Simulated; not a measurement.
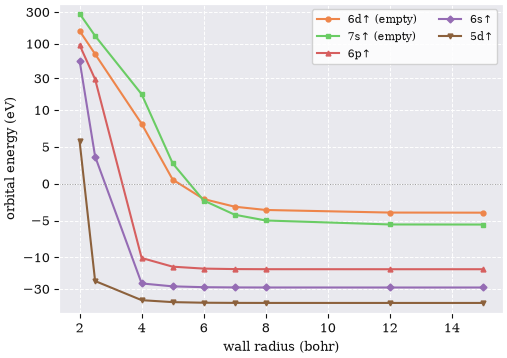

The astatine ion At⁺ in the configuration [Xe] 4f14 5d10 6s2 6p4 (high spin). It is put inside a hard spherical wall of varying radius. The calculation used the in-house radial solver at this level: scalar-relativistic Kohn-Sham, PBEsol, spin-polarised, spherical densities, point nucleus. The plot shows the outer orbital energies (spin up), on a scale that is linear within ±10 eV and logarithmic beyond.

**How do the levels move, and do any cross?**

The levels rise as the wall closes in: 6d↑ goes from −3.93 eV at 15 bohr to 156.4 eV at 2 bohr and passes zero between 6 and 5 bohr. On compression 6d↑ drops below 7s↑ between 6 and 5 bohr; the level of higher l rises less. The fastest to rise is 7s↑ (by 290.0 eV), the slowest 5d↑ (by 54.4 eV): the wall presses hardest on the most extended orbitals.

Run times: 9 timed runs behind this took 0.39 to 0.44 s of wall time each (median 0.43 s), on one thread (processor not recorded).
